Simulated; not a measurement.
# Run report: RaSi2, geometry relaxation

RaSi2 (I4/mmm, 3 atoms in the cell), computed with DFT PBEsol, scalar-relativistic, plane waves, PAW, no spin polarisation.

The structure was built on a prototype by a generator; it need not be a known phase. It belongs to a series of runs on one base structure; here: volume 32.076 Å³/atom. Figures and captions count atoms from 1; the log counts them from 0 in places.

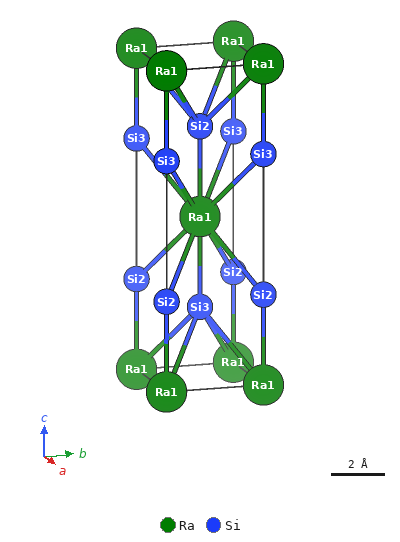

The structure as given in the input (ball-and-stick view of the cell 2 times as large as that of the calculation, set on its symmetry axes, seen slightly off an axis; atoms are numbered from 1 in the order of the input).

### Input
```yaml
crystal:
  lattice:
    - [-1.9477953648, 1.9477953648, 6.3409676027]
    - [1.9477953648, -1.9477953648, 6.3409676027]
    - [1.9477953648, 1.9477953648, -6.3409676027]
  atoms:
    - { symbol: Ra, position: [0.0, 0.0, 0.0] }
    - { symbol: Si, position: [0.2810475707, 0.2810475707, 0.0] }
    - { symbol: Si, position: [0.7189524293, 0.7189524293, 0.0] }
basis:
  ecutwfc: 600
  ecutrho_ratio: 5
kpoints:
  mp_grid: { grid: [6, 6, 6] }
hamiltonian:
  xc: pbesol
scf:
  occupations: { method: gaussian, width: 0.05 }
output:
  forces: true
  stress: true
  eigenvalues: true
relax:
  f_tol: 0.04
  max_steps: 40
  cell: { stress_tol: 0.4, fix: [volume] }
```

Machine: 4 threads of Arm Neoverse N1, 98 GiB of memory available, shared host.

Run as:
```bash
dft run input.yaml --threads 4 --pin off --max-ram 4096MiB --backend cpu --events-out ev --progress --plain --runs-dir out
```

### What the program printed
```
basis.fft_grid_basis auto: the FFT boxes are laid along the combinations [[1, 0, 1], [0, 1, 1], [0, 0, 1]] of the cell's own vectors, 3.896, 3.896 and 6.913 Å long. The dense box has 36×36×64 points. Along the cell's own vectors, as sized, it would have 64×64×64, 3.16 times as many. Of the 16 symmetry operations that the crystal satisfies within crystal.symmetry.tolerance (time reversal apart; of a slab, those that keep its plane) the dense box along the cell's own vectors carries 16, and the one as laid loses 12 of those. basis.fft_grid_basis: typed keeps the cell's own vectors: state it where this run's energies or levels are differenced outside the engine with another run's, or held beside a run that keeps those vectors.
Engine: dft, aarch64-unknown-linux-gnu
Pseudopotentials: kind: paw
Pseudopotential: Ra, paw, valence charge 20, recommended cutoff 540 eV (normal), Ra.paw
Pseudopotential: Si, paw, valence charge 4, recommended cutoff 420 eV (normal), Si.paw
Functional definition: PBEsol
  exchange = pbesol_x
  correlation = pbesol_c
Crystal: 3 atoms, lattice volume = 96.228 Å³
Basis set: ecut = 600 eV, 3201 PW (Γ), FFT grids on a1+a3, a2+a3, a3, exchange–correlation on 72×72×128 points (8 copies of the dense FFT grid, shifted against one another)
Bands: 18, of which v1, the nominal top of the filled ones, is band 14 counted from 1 (13 counted from 0)
Symmetry: 16 space group operations
Space group: I4/mmm (ITA 139), of the structure as read, at distance tolerance 4.6e-5 Å
k-points: 30 of 216
Non-local potential: Ra, projectors of the file, l = 0: 3, l = 1: 3, l = 2: 3, l = 3: 3
Non-local potential: Si, projectors of the file, l = 0: 2, l = 1: 2, l = 2: 2
PAW form: soft (Blöchl's): semilocal exchange-correlation on the pseudo side does not see the compensation charge
PAW frozen core: Ra, regenerated for the run's functional, and the local potential with it (the file was generated under x = pbe(κ = 0.804, μ = 0.2195149727645171), c = pbe(β = 0.06672455060314922))
PAW frozen core: Si, regenerated for the run's functional, and the local potential with it (the file was generated under x = pbe(κ = 0.804, μ = 0.2195149727645171), c = pbe(β = 0.06672455060314922))
PAW one-centre angular grid: Ra, 590 points (default); XC on 64 Gauss nodes
PAW one-centre angular grid: Si, 110 points (default); XC on 64 Gauss nodes
Initial density: superposition of atomic densities (chi_scale 0.1, normalization cell, long waves kept (reshape's long-wave potential 0.03 eV rms))
Initial wavefunctions: pseudopotential atomic-orbital guess
Functional: x = pbesol(κ = 0.804, μ = 0.12345679012345678), c = pbesol(β = 0.046)
SCF iter   1: F=—  HF=-16428.074149 eV  |F-HF|=—  |Δ(HF+E_count)|=         —  Δρ=2.24e-2  dr2=2.22e0  ethr=3.10e-3  ⟨swp⟩=7.3  Hψ=3276  notcnv=0
preconditioner: auto → Kerker (q_TF=auto, 2.221 Å⁻¹)  [metal: Δε(μ)=0.041 eV  Ē_g=8.731 eV  σ=0.050 eV  W_gap=0.43  n_scr=20 (ndim 8)  ℏωp=15.1 eV  f_vac=0.000  D(μ)=2.33/eV (n_scr^D=12)]
SCF iter   2: F=—  HF=-16427.779414 eV  |F-HF|=—  |Δ(HF+E_count)|=   2.95e-1  Δρ=1.31e-2  dr2=7.02e-1  ethr=3.10e-3  ⟨swp⟩=2.6  Hψ=878  notcnv=0  defer=2
SCF iter   3: F=—  HF=-16427.646125 eV  |F-HF|=—  |Δ(HF+E_count)|=   1.33e-1  Δρ=1.88e-3  dr2=5.72e-3  ethr=2.51e-3  ⟨swp⟩=3.1  Hψ=850  notcnv=0  defer=3
SCF iter   4: F=—  HF=-16427.647011 eV  |F-HF|=—  |Δ(HF+E_count)|=   8.86e-4  Δρ=6.01e-4  dr2=4.68e-4  ethr=2.04e-5  ⟨swp⟩=2.2  Hψ=1063  notcnv=0  defer=6
SCF iter   5: F=—  HF=-16427.647054 eV  |F-HF|=—  |Δ(HF+E_count)|=   4.26e-5  Δρ=1.18e-4  dr2=2.10e-5  ethr=1.67e-6  ⟨swp⟩=2.6  Hψ=770  notcnv=0  defer=6
SCF iter   6: F=—  HF=-16427.647050 eV  |F-HF|=—  |Δ(HF+E_count)|=   3.96e-6  Δρ=3.50e-5  dr2=1.66e-6  ethr=7.51e-8  ⟨swp⟩=2.6  Hψ=820  notcnv=0  defer=6
SCF iter   7: F=—  HF=-16427.647050 eV  |F-HF|=—  |Δ(HF+E_count)|=  7.79e-10  Δρ=1.06e-5  dr2=2.80e-7  ethr=5.94e-9  ⟨swp⟩=1.8  Hψ=719  notcnv=0  defer=6
SCF iter   8: F=-16427.647050 eV  HF=-16427.647050 eV  |F-HF|=1.19e-8  |Δ(HF+E_count)|=   2.46e-8  Δρ=2.93e-6  dr2=2.43e-8  ethr=3.57e-10  ⟨swp⟩=7.3  Hψ=2813  notcnv=0
SCF 1 converged in 8 iterations: F = -16427.647050 eV  dr2 = 2.43e-8
  greatest PAW one-centre occupation: 0.994 electrons in one spin orbital (limit 2), on the Ra atom at site 0 (counted from 0), in its partial waves of l = 2
relax step   1: F+E_penalty+E_count = -16427.64704955 eV  Δ(F+E_penalty+E_count) = +0.000e0 eV  max|allowed force component| = 1.175e-2 eV/Å  Δτ_max = 0.0000 Å  P = -8.194 GPa  Ω = 96.228 Å³  fix = [volume]  reactions: volume -8.194 GPa  (8 SCF iters, dr2 threshold 1.00e-7 eV, accepted)
Initial density: handed on by an earlier stage of this run
Initial wavefunctions: pseudopotential atomic-orbital guess (no wavefunctions were taken with the density)
iter 1 solved again at ethr=1.97e-7 eV; its pass at ethr=3.10e-3 eV (dr2=5.51e-5 eV) is discarded
SCF iter   1: F=—  HF=-16427.647049 eV  |F-HF|=—  |Δ(HF+E_count)|=         —  Δρ=2.95e-6  dr2=2.42e-8  ethr=1.97e-7  ⟨swp⟩=3.7  Hψ=4698  notcnv=0
eigensolver tolerance schedule: the retry pair's looser diagonalisation over-reported the residual by 2270.41 of it (diagonalisation noise at 0.17 of the residual, at the tolerance the schedule requests for it); recorded, not acted on — ethr = c·dr2/N_el stays at c = 1.0e-1
preconditioner: auto → Resta (q_TF=auto, 2.221 Å⁻¹)  ε∞=4.0  [insulator: Δε(μ)=0.088 eV  Ē_g=8.728 eV  σ=0.050 eV  W_gap=0.76  n_scr=20 (ndim 8)  ℏωp=15.1 eV  f_vac=0.000  D(μ)=0.86/eV (n_scr^D=2)  ε∞_Penn≈4.0]
SCF iter   2: F=—  HF=-16427.647050 eV  |F-HF|=—  |Δ(HF+E_count)|=   1.06e-6  Δρ=1.82e-6  dr2=7.13e-9  ethr=8.66e-11  ⟨swp⟩=3.6  Hψ=1361  notcnv=0
SCF iter   3: F=-16427.647050 eV  HF=-16427.647050 eV  |F-HF|=3.64e-12  |Δ(HF+E_count)|=  1.46e-11  Δρ=5.77e-7  dr2=4.31e-10  ethr=6.86e-12  ⟨swp⟩=5.9  Hψ=2996  notcnv=0
SCF 2 converged in 3 iterations: F = -16427.647050 eV  dr2 = 4.31e-10
relax step   2: F+E_penalty+E_count = -16427.64704956 eV  Δ(F+E_penalty+E_count) = -9.401e-9 eV  max|allowed force component| = 1.174e-2 eV/Å  Δτ_max = 0.0000 Å  P = -8.194 GPa  Ω = 96.228 Å³  fix = [volume]  reactions: volume -8.194 GPa  stress off target by 1.31e-1 GPa on what of the cell is left free  SCF on the basis re-selected at this cell (its energy is not comparable with the rows above)  (3 SCF iters)
```

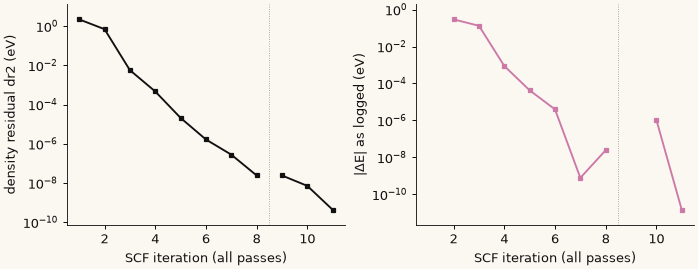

Convergence of the self-consistent field: density residual dr2 and size of the energy change against the SCF iteration. The dotted lines part the SCF passes of the relaxation: geometry steps, rejected trials and re-solves on a re-selected basis. The passes take 8 and 3 iterations.

```
basis re-selected at this cell: Δ(F+E_penalty+E_count) = -9.401e-9 eV, ΔP = +0.000 GPa vs the last step (what re-selecting the basis moved, of the pressure what is left beyond the Pulay correction that the steps carried, after the strain that the cell walked since its last selection, with what the two solves' SCF thresholds leave and, on support functions, any second-order correction that the steps lacked; it is no measure of the basis error at this ecutwfc). This SCF's stress stands 1.31e-1 GPa from its target on what of the cell is left free (relax.cell.stress_tol is 4.00e-1 GPa) and its largest allowed force component is 1.17e-2 eV/Å (relax.f_tol is 4.00e-2 eV/Å): within both
SCF converged after 3 iterations
Free energy (F): -16427.647050 eV
Harris-Foulkes:  -16427.647050 eV  (|F-HF|=3.64e-12)
Internal energy: -16427.645970 eV  (E = F + TS)
E sigma→0 (E₀):  -16427.646510 eV
Entropy (-TS):   -0.001080 eV (-0.360 meV/atom)
Fermi energy:    7.711830 eV
--- Per-component energies (eV) ---
  E_band       = -594.168494
  E_kinetic    = 395.418294
  E_local      = -3485.518947  (includes V_loc(G=0)·N_el)
  E_nonlocal   = 538.264187
  E_hartree    = 1333.660196
  E_xc         = -699.195092
  E_vxc        = -283.917283  (∫ρ·V_xc dr)
  E_paw        = -12256.213640  (= ΣΔE_a)
  E_vpaw       = -425.735440  (= ΣTr[D̂ρ^β])
  E_aug_tail   = 0.000232  (compensation charges beyond the density's cutoff)
  E_ewald      = -2254.342536
  E_core_change = 0.281336  (= ΣΔE_core)
  E_smearing   = -0.001080  (= −TS)
  E_closure    = -0.000000  (closes the sum)
  Σ components = -16427.647050   (vs F -16427.647050, Δ=0.00e0)
--- Forces (eV/Å), atoms counted from 1 ---
  atom   1  Ra     0.00000000    -0.00000000     0.00000000
  atom   2  Si     0.00000000    -0.00000000     0.01173945
  atom   3  Si    -0.00000000     0.00000000    -0.01173945
  max |Σ_I F_I| component: 1.21e-17 eV/Å
--- Stress (GPa, compression-positive) ---
       -8.259942      -0.000000      -0.000000
       -0.000000      -8.259942       0.000000
       -0.000000       0.000000      -8.063150
  P = ⅓ Tr σ = -8.1943 GPa (-81.943 kbar)
--- Band table (eV; the first three rows and the last of 30) ---
  k-point 0: bands = ["-56.5895", "-56.5772", "-56.5322", "-56.5322", "-56.5176", "-22.6469", "-4.3961", "-3.8671", "-3.8671", "-1.6567", "4.2564", "5.9869", "7.0569", "7.0569", "7.6281", "8.6360", "11.1475", "11.6984"]
  k-point 1: bands = ["-56.5891", "-56.5773", "-56.5322", "-56.5322", "-56.5174", "-22.6117", "-4.3003", "-4.2283", "-4.1617", "-1.1083", "3.4102", "5.9104", "6.4217", "6.9971", "9.5065", "9.6601", "10.1191", "11.3414"]
  k-point 2: bands = ["-56.5884", "-56.5775", "-56.5323", "-56.5323", "-56.5172", "-22.5415", "-4.7370", "-4.6836", "-4.1209", "0.3495", "2.3680", "4.6213", "6.2735", "6.8232", "7.6051", "10.2502", "10.5625", "10.8822"]
  k-point 29: bands = ["-56.5895", "-56.5772", "-56.5322", "-56.5322", "-56.5176", "-22.6467", "-4.5682", "-3.8688", "-3.8688", "-1.1042", "3.2571", "6.6025", "7.2108", "7.2108", "7.9949", "8.4920", "9.0438", "11.5964"]
--- Relaxed structure (1 steps of the walk, 1 accepted, 1 SCFs on fresh bases) ---
  F+E_penalty+E_count = -16427.64704956 eV   max|allowed force component| = 1.174e-2 eV/Å   (the final SCF, on the basis selected at the relaxed cell)
  cell:  # Å, volume = 96.2282 Å³
    - [-1.9477953648, 1.9477953648, 6.3409676027]
    - [1.9477953648, -1.9477953648, 6.3409676027]
    - [1.9477953648, 1.9477953648, -6.3409676027]
  atoms:
    - { symbol: Ra, position: [0.0, 0.0, 0.0] }
    - { symbol: Si, position: [0.2810475707000001, 0.2810475707000001, 0.0] }
    - { symbol: Si, position: [0.7189524293000001, 0.7189524293000001, 0.0] }
```

### Trajectory as extended XYZ (Å, eV, eV/Å), 2 frames, from step=1 to step=2
```
3
Lattice="-1.9478 1.9478 6.3410 1.9478 -1.9478 6.3410 1.9478 1.9478 -6.3410" Properties=species:S:1:pos:R:3:forces:R:3 step=1 energy=-16427.64705 pressure_GPa=-8.19
Ra    0.0000    0.0000    0.0000    0.0000   0.0000   0.0000
Si    0.0000    0.0000    3.5642    0.0000   0.0000   0.0117
Si    0.0000    0.0000    9.1177    0.0000   0.0000  -0.0117
3
Lattice="-1.9478 1.9478 6.3410 1.9478 -1.9478 6.3410 1.9478 1.9478 -6.3410" Properties=species:S:1:pos:R:3:forces:R:3 step=2 energy=-16427.64705 pressure_GPa=-8.19
Ra    0.0000    0.0000    0.0000    0.0000   0.0000   0.0000
Si    0.0000    0.0000    3.5642    0.0000   0.0000   0.0117
Si    0.0000    0.0000    9.1177    0.0000   0.0000  -0.0117
```

### Summary

| quantity | value |
| --- | --- |
| outcome | converged |
| space group (tolerance 0.01 Å) | I4/mmm (139) |
| electrons treated | 28 |
| free energy | −16427.6470 eV |
| Fermi energy | 7.712 eV |
| gap on the k-point mesh | none (metallic) |
| pressure | −8.19 GPa |
| final volume | 96.23 Å³ |
| largest force (length of the vector) at the end | 0.012 eV/Å |
| final cell | a = 6.913 Å, b = 6.913 Å, c = 6.913 Å, α = 147.27°, β = 147.27°, γ = 46.96° |
| wall time | 7.1 s (CPU time 26 s) |
| peak memory | 0.62 GiB |

### Remarks

Spin–orbit coupling is left out, which matters for Ra. The cell is under a tension of 8.2 GPa at this level, so it is not at its volume of zero pressure.
